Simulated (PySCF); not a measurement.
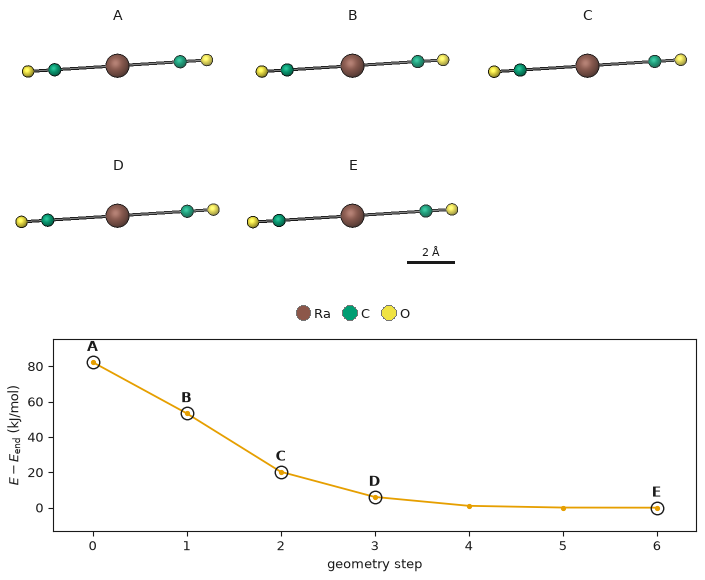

Frames of a relaxation of RaC₂O₂ (charge +2), marked on the history of the run. Style: ball-and-stick. Shown at a tilt.

Method: PySCF 2.14.0, RKS TPSS, Ra CRENBL with ECP78, C def2-SVP, O def2-SVP; non-relativistic Hamiltonian with scalar-relativistic core potentials; density fitting. Settings: symmetry kept (D∞h).

### Describe the path.

Over 6 geometry steps the energy falls by 82.4 kJ/mol. Largest force component: 4.8 eV/Å at the start, 0.0031 eV/Å at the end. The largest moves after the best rigid fit, 0.46 Å, are those of C atoms. Largest moves by element: C 0.46 Å, O 0.44 Å. Ra stays in place. Some distances before and after: C–Ra 2.714 → 3.172 Å, C–O 1.150 → 1.129 Å. Cost: 18 s on 2 threads of Arm Neoverse V1, with other jobs on the host, peak memory 0.54 GiB. From step 0 to 1: C atoms move most (0.11 Å), energy −29.0 kJ/mol. From step 1 to 2: O atoms move most (0.11 Å), energy −33.1 kJ/mol. From step 2 to 3: O atoms move most (0.11 Å), energy −14.3 kJ/mol. From step 3 to 6: C and O atoms move most (0.16 Å), energy −6.08 kJ/mol.

| step | E − E(0), kJ/mol | largest force component, eV/Å |
| --- | --- | --- |
| 0 | 0.00 | 4.7974 |
| 1 | -28.98 | 4.6801 |
| 2 | -62.05 | 0.6131 |
| 3 | -76.30 | 0.5726 |
| 4 | -81.34 | 0.2911 |
| 5 | -82.32 | 0.0638 |
| 6 | -82.39 | 0.0031 |
